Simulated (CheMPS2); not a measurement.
# AlH2O (SMILES [OH][AlH]) at DMRG/ANO-RCC-MB

What is the vertical ionisation energy of AlH2O at DMRG/ANO-RCC-MB? 

The results are computed with CheMPS2 1.8.12.

4 further runs of the same task are left out: 1 that didn't finish, 3 set aside as unsound or not needed.

## Step 1: The molecule

AlH2O has 4 atoms, charge 0, and is taken as a doublet. SMILES: `[OH][AlH]`. The shape comes from GFN2-xTB, which is rough for such elements, and wasn't checked as a minimum.

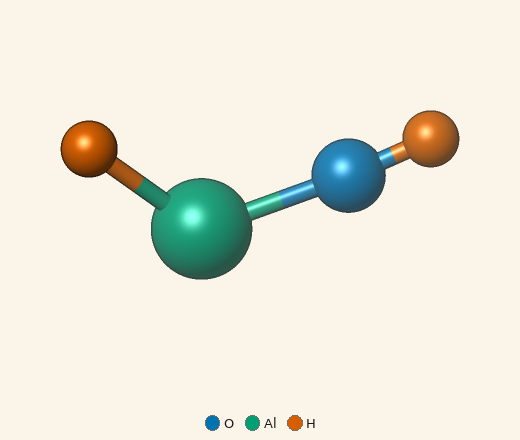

The structure, seen from a chosen angle (oxygen blue, aluminium teal, hydrogen orange).

## Step 2: A single-point energy at DMRG/ANO-RCC-MB

The input, prepare.py:

```python
from pyscf import ao2mo, cc, dft, gto, mcscf, mp, scf
from pyscf.tools import fcidump

geom = """
O      0.228190    -0.699360     0.460150
Al     0.213420     0.901150     0.074930
H      0.188420    -1.634770     0.621700
H     -0.630030     1.432980    -1.156780
"""
mol = gto.M(
    atom=geom,
    basis="ano-rcc-mb",
    charge=0,
    spin=1,
    verbose=3,
    max_memory=2000,
)
print("nao                     : %d" % (mol.nao))
mf = scf.ROHF(mol)
mf.conv_tol = 1e-10
mf.max_cycle = 200
mf.kernel()
if not mf.converged:
    mf = mf.newton().run(mf.mo_coeff, mf.mo_occ)
print("SCF energy              : %.10f" % (mf.e_tot))
# MP2, CCSD and CCSD(T) with the same frozen core
ref = scf.UHF(mol).run(mf.make_rdm1(), conv_tol=1e-10)
pt = mp.MP2(ref, frozen=6).run()
mycc = cc.CCSD(ref, frozen=6)
mycc.max_cycle = 150
mycc.kernel()
print(f"MP2 total energy        : {pt.e_tot:.10f}")
if mycc.converged:
    print(f"E(CCSD)                 : {mycc.e_tot:.10f}")
    print(f"CCSD(T) total energy    : {mycc.e_tot + mycc.ccsd_t():.10f}")
# a few density functionals on the same geometry and basis
ks = dft.UKS(mol, xc="revpbe").set(conv_tol=1e-9, verbose=3).run(mf.make_rdm1())
if ks.converged:
    print(f"E(revPBE)               : {ks.e_tot:.8f}")
ks = dft.UKS(mol, xc="tpss").set(conv_tol=1e-9, verbose=3).run(mf.make_rdm1())
if ks.converged:
    print("E(TPSS)                 : %.8f" % (ks.e_tot))
ks = dft.UKS(mol, xc="b3lyp").set(conv_tol=1e-9, verbose=3).run(mf.make_rdm1())
if ks.converged:
    print("E(B3LYP)                : %.8f" % (ks.e_tot))
# write the integrals of the correlated orbitals
cas = mcscf.CASCI(mf, 10, 11)
h1, ecore = cas.get_h1eff()
fcidump.from_integrals("FCIDUMP", h1, cas.get_h2eff(), 10, 11, nuc=ecore, ms=1)
# exact diagonalisation in the same space
ci = mcscf.CASCI(mf, 10, (6, 5))
ci.fix_spin_(ss=0.75)
ci.fcisolver.conv_tol = 1e-10
ci.fcisolver.max_cycle = 200
ci.kernel()
print("exact diagonalisation   : %.10f" % (ci.e_tot))
```

The input, chemps2.input:

```
FCIDUMP = FCIDUMP
GROUP = 0
MULTIPLICITY = 2
NELECTRONS = 11
IRREP = 0
EXCITATION = 0
SWEEP_STATES = 50, 100, 100
SWEEP_ENERGY_CONV = 1e-05, 1e-05, 1e-07
SWEEP_MAX_SWEEPS = 2, 2, 6
SWEEP_NOISE_PREFAC = 0.05, 0.005, 0.0
SWEEP_DVDSON_RTOL = 3e-05, 3e-05, 3e-06
NOCC = 0
NACT = 10
NVIR = 0
MOLCAS_FIEDLER = TRUE
PRINT_CORR = TRUE
TMP_FOLDER = .
```

Command:

```sh
$ python prepare.py && chemps2 --file=chemps2.input
```

What it wrote:

```text
$ python prepare.py
[... 3 lines left out ...]
converged SCF energy = -317.759197359952  <S^2> = 0.75607737  2S+1 = 2.0060682
[... 9 lines left out ...]
converged SCF energy = -318.710066452177  <S^2> = 0.75243983  2S+1 = 2.0024383
[... 83 lines left out ...]
***     Minimum energy           = -317.83403602274
[... 14 lines left out ...]
***     Minimum energy           = -317.834171511144
[... 15 lines left out ...]
***     Maximum discarded weight = 3.68797258498536e-06
[... 14 lines left out ...]
***     Maximum discarded weight = 1.1093434981509e-05
[... 20 lines left out ...]
***     Minimum energy           = -317.83454974793
[... 15 lines left out ...]
***     Maximum discarded weight during the last sweep     = 1.11336163110919e-05
[... 89 lines left out ...]
   Columns 9 to 10

    0.000250    0.001445
    0.000605    0.007441
    0.003815    0.000686
[... 6 lines of this table left out ...]
    0.000703   -0.000048

--------------------------------------------------------
Two-orbital mutual information = 0.5 * ( s1(i) + s1(j) - s2(i,j) ) * ( 1 - delta(i,j) )
Hamiltonian index order is used!

   Columns 1 to 8

    0           0.008170    0.000869    0.003000    0.000839    0.000695    0.002675    0.015177
    0.008170    0           0.002631    0.005968    0.002214    0.002236    0.006328    0.010207
    0.000869    0.002631    0           0.002673    0.013814    0.011722    0.003659    0.005769
[... 6 lines of this table left out ...]
    0.010191    0.052938    0.001939    0.005200    0.001544    0.001153    0.004796    0.006361

   Columns 9 to 10

    0.000451    0.010191
    0.001364    0.052938
    0.021906    0.001939
[... 4 lines of this table left out ...]
    0.004192    0.006361
    0           0.001029
    0.001029    0

--------------------------------------------------------
```

Run time: 9.3 s. Hardware: 1 thread of AMD EPYC 9R45 (Zen 5), shared host; peak memory 0.19 GiB.

## Step 3: The singlet cation: a single-point energy at DMRG/ANO-RCC-MB

The input, integrals.py:

```python
from pyscf import ao2mo, cc, dft, gto, mcscf, mp, scf
from pyscf.tools import fcidump

geom = "mol.xyz"
mol = gto.M(
    atom=geom,
    basis="ano-rcc-mb",
    charge=1,
    spin=0,
    verbose=4,
    max_memory=2000,
)
print("basis functions                = %d" % (mol.nao))
mf = scf.RHF(mol)
mf.conv_tol = 1e-10
mf.max_cycle = 200
mf.kernel()
if not mf.converged:
    mf = mf.newton().run(mf.mo_coeff, mf.mo_occ)
print("reference energy               = %.10f" % (mf.e_tot))
# single-reference ladder for comparison
ref = mf
pt = mp.MP2(ref, frozen=6).run()
mycc = cc.CCSD(ref, frozen=6)
mycc.max_cycle = 150
mycc.kernel()
print(f"E(MP2)                         = {pt.e_tot:.10f}")
if mycc.converged:
    print(f"CCSD total energy              = {mycc.e_tot:.10f}")
    print(f"E(CCSD(T))                     = {mycc.e_tot + mycc.ccsd_t():.10f}")
    print(f"T1 diagnostic                  = {mycc.get_t1_diagnostic():.4f}")
# a few density functionals on the same geometry and basis
ks = dft.RKS(mol, xc="revpbe").set(conv_tol=1e-9, verbose=3).run()
if ks.converged:
    print(f"E(revPBE)                      = {ks.e_tot:.8f}")
ks = dft.RKS(mol, xc="tpss").set(conv_tol=1e-9, verbose=3).run()
if ks.converged:
    print("E(TPSS)                        = %.8f" % (ks.e_tot))
ks = dft.RKS(mol, xc="b3lyp").set(conv_tol=1e-9, verbose=3).run()
if ks.converged:
    print("E(B3LYP)                       = %.8f" % (ks.e_tot))
# natural orbitals of MP2 give a compact matrix product state
occ_no, mo = mcscf.addons.make_natural_orbitals(mp.MP2(mf, frozen=6).run())
mf.mo_coeff = mo
# write the integrals of the correlated orbitals
cas = mcscf.CASCI(mf, 10, 10)
h1, ecore = cas.get_h1eff()
fcidump.from_integrals("FCIDUMP", h1, cas.get_h2eff(), 10, 10, nuc=ecore, ms=0)
# FCI check
ci = mcscf.CASCI(mf, 10, (5, 5))
ci.fix_spin_(ss=0)
ci.fcisolver.conv_tol = 1e-10
ci.fcisolver.max_cycle = 200
ci.kernel()
print("E(FCI)                         = %.10f" % (ci.e_tot))
```

The input, dmrg.input:

```
FCIDUMP = FCIDUMP
GROUP = 0
MULTIPLICITY = 1
NELECTRONS = 10
IRREP = 0
EXCITATION = 0
SWEEP_STATES = 25, 50, 100, 100
SWEEP_ENERGY_CONV = 1e-04, 1e-04, 1e-04, 1e-06
SWEEP_MAX_SWEEPS = 2, 2, 2, 6
SWEEP_NOISE_PREFAC = 0.05, 0.05, 0.005, 0.0
SWEEP_DVDSON_RTOL = 3e-05, 3e-05, 3e-05, 3e-06
NOCC = 0
NACT = 10
NVIR = 0
MOLCAS_FIEDLER = TRUE
PRINT_CORR = TRUE
TMP_FOLDER = .
```

Command:

```sh
$ python integrals.py && chemps2 --file=dmrg.input
```

What it wrote:

```text
$ python integrals.py

[INPUT] verbose = 4
[INPUT] num. atoms = 4
[INPUT] num. electrons = 22
[INPUT] charge = 1
[INPUT] spin (= nelec alpha-beta = 2S) = 0
[INPUT] symmetry False subgroup None
[INPUT] Mole.unit = angstrom
[INPUT] Symbol           X                Y                Z      unit          X                Y                Z       unit  Magmom
[INPUT]  1 O      0.228190000000  -0.699360000000   0.460150000000 AA    0.431216604365  -1.321598862476   0.869557476219 Bohr   0.0
[INPUT]  2 Al     0.213420000000   0.901150000000   0.074930000000 AA    0.403305349505   1.702926697152   0.141597178514 Bohr   0.0
[INPUT]  3 H      0.188420000000  -1.634770000000   0.621700000000 AA    0.356062196391  -3.089267576655   1.174842731642 Bohr   0.0
[INPUT]  4 H     -0.630030000000   1.432980000000  -1.156780000000 AA   -1.190584150260   2.707939741979  -2.185997386374 Bohr   0.0

[... 51 lines left out ...]
reference energy               = -317.4781134568
[... 63 lines left out ...]
converged SCF energy = -318.413572211073
[... 101 lines left out ...]
***     Maximum discarded weight = 0
[... 35 lines left out ...]
***     Minimum energy           = -317.571273932054
[... 21 lines left out ...]
***     Minimum energy           = -317.572427981783
[... 15 lines left out ...]
***     Maximum discarded weight = 6.04515734592166e-05
[... 21 lines left out ...]
***     Maximum discarded weight = 2.13424649448649e-06
[... 22 lines left out ...]
***     Maximum discarded weight during the last sweep     = 2.25689266303637e-06
[... 21 lines left out ...]
***     Maximum discarded weight during the last sweep     = 2.25659398390299e-06
[... 89 lines left out ...]
   Columns 9 to 10

    0.001856    0.004314
    0.002421    0.001753
    0.001073    0.000841
[... 6 lines of this table left out ...]
    0.002201   -0.000095

--------------------------------------------------------
Two-orbital mutual information = 0.5 * ( s1(i) + s1(j) - s2(i,j) ) * ( 1 - delta(i,j) )
Hamiltonian index order is used!

   Columns 1 to 8

    0           0.003260    0.002240    0.003104    0.002217    0.002156    0.001888    0.004796
    0.003260    0           0.003897    0.006399    0.018304    0.019852    0.004036    0.032052
    0.002240    0.003897    0           0.010402    0.002394    0.008468    0.106367    0.004617
[... 6 lines of this table left out ...]
    0.011913    0.005687    0.003253    0.006566    0.012517    0.008659    0.002234    0.004477

   Columns 9 to 10

    0.005025    0.011913
    0.008345    0.005687
    0.001637    0.003253
[... 4 lines of this table left out ...]
    0.003536    0.004477
    0           0.004178
    0.004178    0

--------------------------------------------------------
```

Wall time 8.1 s (1 thread of AMD EPYC 9R45 (Zen 5), shared host); peak memory 0.18 GiB.

## Step 4: Summary of results

Level: DMRG/ANO-RCC-MB, 6 core orbitals frozen.

| quantity | value |
| --- | --- |
| run 1, DMRG/ANO-RCC-MB: total energy | -317.83455 Eh |
| singlet cation: total energy | -317.57259 Eh |
| singlet cation: T1 diagnostic of the CCSD step | 0.040 |
| vertical ionisation energy (to the singlet cation) | 7.128 eV |

What this shows: The vertical ionisation energy comes to 7.13 eV (164 kcal/mol). Only the singlet of the ionised species was computed; a triplet could lie lower. In a minimal basis such a difference can be off by several eV, whatever the method. The basis (run 1, DMRG/ANO-RCC-MB) was made for a relativistic Hamiltonian, but the run is non-relativistic. The T1 diagnostic (singlet cation) of 0.040 is above the customary mark for such species, so a single reference may not serve. The basis (singlet cation) was made for a relativistic Hamiltonian, but the run is non-relativistic.
